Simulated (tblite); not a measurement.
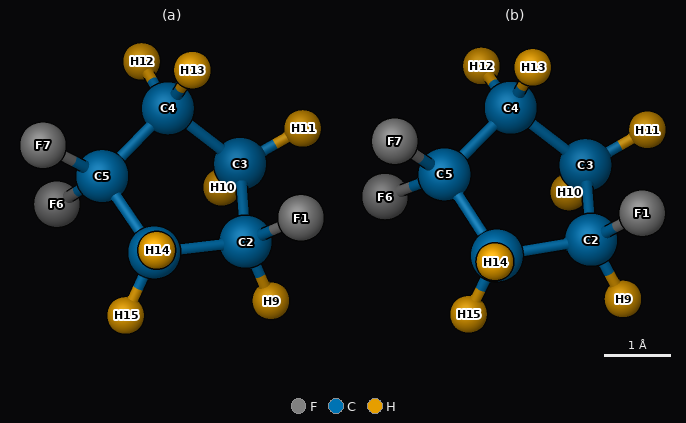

The structure of C5H7F3 before (left) and after (right) a relaxation, at one scale.

A ball-and-stick model, seen at a tilt.

Method: GFN2-xTB geometry optimisation, gas phase in tblite. 

Question: Summarise the run.

Answer: After 58 geometry steps the energy has fallen by 0.116 eV. The atom that moves furthest after the best rigid fit is an F atom (0.31 Å). Largest moves by element: F 0.31 Å, H 0.22 Å, C 0.10 Å. Among the contacts that change: C–C 1.498 → 1.527 Å, C–H 1.113 → 1.090 Å, C–H 1.077 → 1.094 Å, C–C 1.517 → 1.534 Å. Among the angles between lasting bonds that change: C–C–H 111.1° → 108.0°, F–C–H 108.3° → 105.5°, F–C–F 107.1° → 104.4°.

The GFN2-xTB geometry optimisation behind this (15 atoms in its input) took 0.5 s (wall time) on one thread of Arm Neoverse N1, with a peak memory of 0.18 GiB. The host was shared with other jobs.
